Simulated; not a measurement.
**Run report: SrCdCl₄, single-point calculation**

- system: SrCdCl₄ (6 atoms in the cell)
- method: DFT r2SCAN, scalar-relativistic, plane waves, PAW, no spin polarisation

The structure was made by a generator, so it may or may not be a known phase.

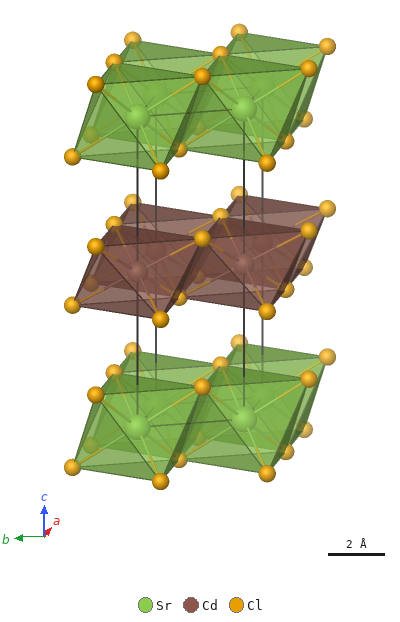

**Figure 1.** The input geometry (polyhedral view of the cell of the calculation, seen at an oblique angle; polyhedra are completed across the faces of the cell). An atom can appear more than once, as a periodic image.

Input file
```yaml
crystal:
  lattice:
    - [4.1181746123, 0.0, 0.0]
    - [-2.0590873062, 3.5664438315, 0.0]
    - [0.0, 0.0, 11.4527769313]
  atoms:
    - { symbol: Sr, position: [0.0, 0.0, 0.0] }
    - { symbol: Cd, position: [0.0, 0.0, 0.5] }
    - { symbol: Cl, position: [0.3333333333, 0.6666666667, 0.8638949728] }
    - { symbol: Cl, position: [0.6666666667, 0.3333333333, 0.1361050272] }
    - { symbol: Cl, position: [0.3333333333, 0.6666666667, 0.3861140193] }
    - { symbol: Cl, position: [0.6666666667, 0.3333333333, 0.6138859807] }
basis:
  ecutwfc: 500
kpoints:
  mp_grid: { grid: [6, 6, 2] }
hamiltonian:
  xc: r2scan
scf:
  occupations: { method: gaussian, width: 0.02 }
output:
  forces: false
  stress: false
  eigenvalues: true
  eigenstates:
    kpoints:
      - [0.0, 0.0, 0.0]
      - [0.013108557, -0.006554278, 0.0]
      - [-0.013108557, 0.006554278, 0.0]
      - [0.0, 0.011352343, 0.0]
      - [0.0, -0.011352343, 0.0]
      - [0.0, 0.0, 0.036455321]
      - [0.0, 0.0, -0.036455321]
      - [0.009269149, 0.003392744, 0.0]
      - [-0.009269149, -0.003392744, 0.0]
      - [0.009269149, -0.004634575, 0.025777805]
      - [-0.009269149, 0.004634575, -0.025777805]
      - [0.0, 0.008027319, 0.025777805]
      - [0.0, -0.008027319, -0.025777805]
      - [0.007568229, 0.002770164, 0.02104749]
      - [-0.007568229, -0.002770164, -0.02104749]
      - [0.0, 0.0, 0.0]
      - [0.013108557, -0.006554278, 0.0]
      - [-0.013108557, 0.006554278, 0.0]
      - [0.0, 0.011352343, 0.0]
      - [0.0, -0.011352343, 0.0]
      - [0.0, 0.0, 0.036455321]
      - [0.0, 0.0, -0.036455321]
      - [0.009269149, 0.003392744, 0.0]
      - [-0.009269149, -0.003392744, 0.0]
      - [0.009269149, -0.004634575, 0.025777805]
      - [-0.009269149, 0.004634575, -0.025777805]
      - [0.0, 0.008027319, 0.025777805]
      - [0.0, -0.008027319, -0.025777805]
      - [0.007568229, 0.002770164, 0.02104749]
      - [-0.007568229, -0.002770164, -0.02104749]
    e_range: [-5.476236, 5.476236]
checkpoint:
  read: start.run
  write: ck
  compress: false
  write_wavefunctions: false
  write_every: 100000
```

Machine: 1 thread of Intel Xeon @ 2.50GHz (Skylake/Cascade Lake), 189 GiB of memory available, shared host.

Launch command:
```bash
dft run input.yaml --threads 1 --pin off --max-ram 2560MiB --backend cpu --events-out ev --progress --plain --runs-dir out
```

Output
```
Engine: dft, x86_64-unknown-linux-gnu
Pseudopotentials: kind: paw
Pseudopotential: Sr, paw, valence charge 10, recommended cutoff 500 eV (meta_gga), Sr.paw
Pseudopotential: Cd, paw, valence charge 20, recommended cutoff 500 eV (meta_gga), Cd.paw
Pseudopotential: Cl, paw, valence charge 7, recommended cutoff 500 eV (meta_gga), Cl.paw
Functional definition: r2SCAN
  parameter k0 = 0.174
  parameter k1 = 0.065
  parameter a1 = 4.9479
  exchange = r2scan_x(k0 = k0, k1 = k1, a1 = a1)
  correlation = r2scan_c
Crystal: 6 atoms, lattice volume = 168.210 Å³
Basis set: ecut = 500 eV, 4283 PW (Γ), exchange–correlation on 128×128×360 points (64 copies of the dense FFT grid, shifted against one another)
Bands: 35, of which v1, the nominal top of the filled ones, is band 29 counted from 1 (28 counted from 0)
Symmetry: 12 space group operations
Space group: P-3m1 (ITA 164), of the structure as read, at distance tolerance 5.5e-5 Å
k-points: 14 of 72
Non-local potential: Sr, projectors of the file, l = 0: 3, l = 1: 2, l = 2: 2
Non-local potential: Cd, projectors of the file, l = 0: 3, l = 1: 2, l = 2: 2, l = 3: 1
Non-local potential: Cl, projectors of the file, l = 0: 2, l = 1: 2, l = 2: 2
PAW form: soft (Blöchl's): semilocal exchange-correlation on the pseudo side does not see the compensation charge
PAW frozen core: Sr, regenerated for the run's functional (the file was generated under x = pbe(κ = 0.804, μ = 0.2195149727645171), c = pbe(β = 0.06672455060314922))
PAW frozen core: Cd, regenerated for the run's functional (the file was generated under x = pbe(κ = 0.804, μ = 0.2195149727645171), c = pbe(β = 0.06672455060314922))
PAW frozen core: Cl, regenerated for the run's functional (the file was generated under x = pbe(κ = 0.804, μ = 0.2195149727645171), c = pbe(β = 0.06672455060314922))
PAW one-centre angular grid: Sr, 302 points (default); XC on 160 Gauss nodes
PAW one-centre angular grid: Cd, 590 points (default); XC on 160 Gauss nodes
PAW one-centre angular grid: Cl, 302 points (default); XC on 160 Gauss nodes
Initial density: read from a saved state, or passed on in memory by an earlier SCF of this step, an earlier step, the calling program or the single point that the run made first
Stability of the state it starts from, as read at its close in the unpolarized treatment: not read negative (Ritz values of 1 − χ₀K, real part plus size of imaginary part, from 1.0 to 1.4, by its mixing steps under the symmetry group of the SCF that read it)
Initial wavefunctions: pseudopotential atomic-orbital guess
Functional: x = r2scan, c = r2scan; τ floored in thin density (d = 2e-4 eV/Å³)
iter 1 solved again at ethr=1.07e-6 eV; its pass at ethr=3.10e-3 eV (dr2=6.19e-4 eV) is discarded
SCF iter   1: F=—  HF=-16169.498086 eV  |F-HF|=—  |Δ(HF+E_count)|=         —  Δρ=5.99e-6  dr2=6.27e-8  dr2_τ=5.92e-9  ethr=1.07e-6  ⟨swp⟩=3.4  Hψ=4030  notcnv=0
eigensolver tolerance schedule: the retry pair's looser diagonalisation over-reported the residual by 9874.03 of it (diagonalisation noise at an unbounded share of the residual, at the tolerance the schedule requests for it); recorded, not acted on — ethr = c·dr2/N_el stays at c = 1.0e-1
preconditioner: auto → Resta (q_TF=auto, 2.285 Å⁻¹)  ε∞=3.2  [insulator: Δε(μ)=3.976 eV  Ē_g=13.386 eV  σ=0.020 eV  W_gap=1.00  n_scr=38 (ndim 8)  ℏωp=19.8 eV  f_vac=0.111  D(μ)=0.00/eV (n_scr^D=0)  ε∞_Penn≈3.2]
SCF iter   2: F=—  HF=-16169.498245 eV  |F-HF|=—  |Δ(HF+E_count)|=   1.60e-4  Δρ=3.22e-6  dr2=2.60e-8  dr2_τ=2.41e-9  ethr=1.08e-10  ⟨swp⟩=7.9  Hψ=2073  notcnv=0
SCF iter   3: F=-16169.498245 eV  HF=-16169.498245 eV  |F-HF|=3.87e-9  |Δ(HF+E_count)|=   5.74e-9  Δρ=1.47e-6  dr2=5.92e-9  dr2_τ=2.92e-10  ethr=4.49e-11  ⟨swp⟩=1.1  Hψ=1242  notcnv=0
SCF 1 converged in 3 iterations: F = -16169.498245 eV  dr2 = 5.92e-9
  greatest PAW one-centre occupation: 1.002 electrons in one spin orbital (limit 2), on the Cd atom at site 1 (counted from 0), in its partial waves of l = 1
NSCF: frozen V_eff on 30 k-points
SCF converged after 3 iterations
Free energy (F): -16169.498245 eV
Harris-Foulkes:  -16169.498245 eV  (|F-HF|=3.87e-9)
Internal energy: -16169.498245 eV  (E = F + TS)
E sigma→0 (E₀):  -16169.498245 eV
Fermi energy:    4.372832 eV
--- Per-component energies (eV) ---
  E_band       = -804.440675
  E_kinetic    = 1394.904970
  E_local      = -7080.209923  (includes V_loc(G=0)·N_el)
  E_nonlocal   = 351.790369
  E_hartree    = 3011.948506
  E_xc         = -748.470188
  E_vxc        = -961.971425  (∫ρ·V_xc dr)
  E_paw        = -9490.104764  (= ΣΔE_a)
  E_vpaw       = -587.620851  (= ΣTr[D̂ρ^β])
  E_aug_tail   = 0.000156  (compensation charges beyond the density's cutoff)
  E_vtau       = 54.766138  (kinetic-family band-sum trace: ∫τ·v_τ [+ j·A + Jᵃ·Aᵃ] dr)
  E_ewald      = -3608.100936
  E_core_change = -1.256434  (= ΣΔE_core)
  E_smearing   = -0.000000  (= −TS)
  E_closure    = -0.000000  (closes the sum)
  Σ components = -16169.498245   (vs F -16169.498245, Δ=0.00e0)
--- Band table (eV; the first three rows and the last of 14) ---
  k-point 0: bands = ["-100.5967", "-60.8021", "-60.7604", "-60.7604", "-31.0414", "-12.9725", "-12.4057", "-12.4057", "-11.5891", "-11.1377", "-10.9845", "-10.3322", "-4.3430", "-4.3430", "-4.1318", "-3.9923", "-3.9923", "0.0061", "0.7144", "1.1229", "1.1229", "1.2773", "1.5807", "1.5807", "1.8584", "1.8584", "2.0119", "2.0119", "2.3847", "6.3610", "8.9096", "9.3220", "9.6284", "9.6284", "9.8798"]
  k-point 1: bands = ["-100.5967", "-60.8021", "-60.7604", "-60.7604", "-31.0414", "-12.9728", "-12.4057", "-12.4057", "-11.5743", "-11.2008", "-10.9280", "-10.3403", "-4.3430", "-4.3430", "-4.1316", "-3.9923", "-3.9923", "0.1458", "0.3726", "1.1199", "1.1199", "1.6081", "1.6081", "1.7448", "1.8083", "1.8083", "2.0378", "2.0378", "2.0905", "6.4516", "8.7210", "9.3621", "9.6279", "9.6279", "9.9265"]
  k-point 2: bands = ["-100.5967", "-60.8021", "-60.7605", "-60.7604", "-31.0359", "-12.8886", "-12.6494", "-12.4244", "-11.4970", "-11.0034", "-10.8901", "-10.4446", "-4.3065", "-4.2442", "-4.1005", "-4.0080", "-3.9904", "-0.0154", "0.5457", "0.8152", "1.1143", "1.1280", "1.3709", "1.4837", "1.7075", "1.7200", "1.8687", "2.1111", "2.3041", "6.9135", "9.0382", "9.4879", "9.8072", "9.9649", "10.0233"]
  k-point 13: bands = ["-100.5967", "-60.8021", "-60.7607", "-60.7607", "-31.0167", "-12.9077", "-12.9077", "-12.4753", "-11.1177", "-11.1177", "-10.5702", "-10.5702", "-4.0856", "-4.0856", "-3.9819", "-3.9528", "-3.9528", "-0.7710", "0.2898", "0.2898", "0.6177", "0.8409", "0.8409", "1.0740", "1.3961", "1.3961", "1.4606", "2.2249", "2.2249", "7.9514", "9.7642", "9.7642", "9.9483", "11.8300", "11.8300"]
```

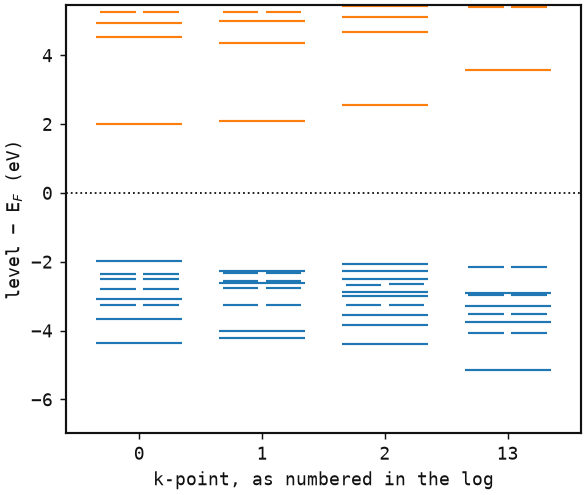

**Figure 2.** Kohn–Sham levels near the Fermi level (dotted) at the few k-points that the log prints; levels within 0.02 eV of each other stand side by side. Among these points the highest filled and lowest empty levels are 3.98 eV apart, which is the gap on the mesh.

Results in brief

```json
{"quantity": "outcome", "value": "converged"}
{"quantity": "space group (tolerance 0.01 Å)", "value": "P-3m1 (164)"}
{"quantity": "electrons treated", "value": "58"}
{"quantity": "free energy", "value": "−16169.4982 eV"}
{"quantity": "Fermi energy", "value": "4.373 eV"}
{"quantity": "gap on the k-point mesh", "value": "3.98 eV"}
{"quantity": "wall time", "value": "33 s"}
{"quantity": "peak memory", "value": "0.72 GiB"}
```
